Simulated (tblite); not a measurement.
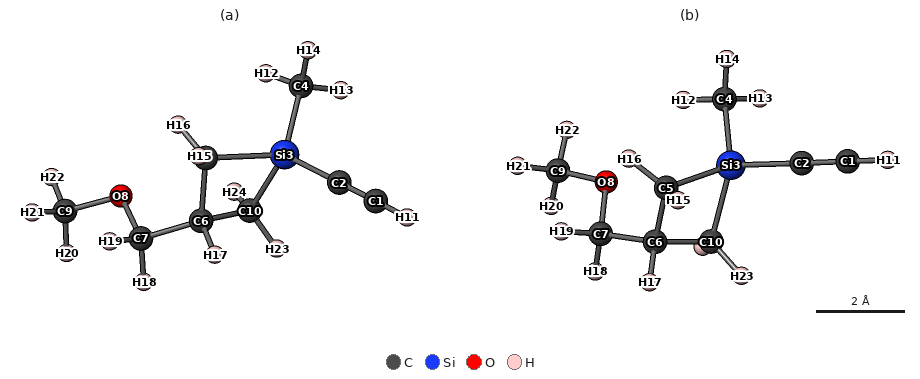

The structure of C$_{8}$H$_{14}$OSi before (left) and after (right) a relaxation, at one scale.

Style: ball-and-stick. Shown at a tilt.

Theory: tblite 0.8.0, GFN2-xTB geometry optimisation, gas phase. 

**Describe what moved and what it gained.**

After 137 geometry steps the energy has fallen by 8.79 kcal/mol. The atom that moves furthest after the best rigid fit is H22 (1.66 Å). Largest moves by element: H 1.66 Å, C 1.21 Å, O 0.67 Å, Si 0.39 Å. Among the contacts that change: Si3–C4 1.834 → 1.895 Å, C5–C6 1.576 → 1.543 Å, C2–Si3 1.830 → 1.858 Å, C6–C10 1.569 → 1.543 Å. Among the angles between lasting bonds that change: C4–Si3–C5 112.1° → 120.0°, C2–Si3–C4 117.5° → 109.9°, Si3–C10–H24 113.1° → 118.2°. Among other motions, torsion angles change about C5–C6 by about 45°, C6–C10 by about 45°, Si3–C5 by about 30°.

Cost: the GFN2-xTB geometry optimisation behind this (24 atoms in its input) took 2.2 s of wall time on one thread of Intel Xeon at 2.7 GHz, with a peak memory of 0.18 GiB. The host was shared, so the time is rough.
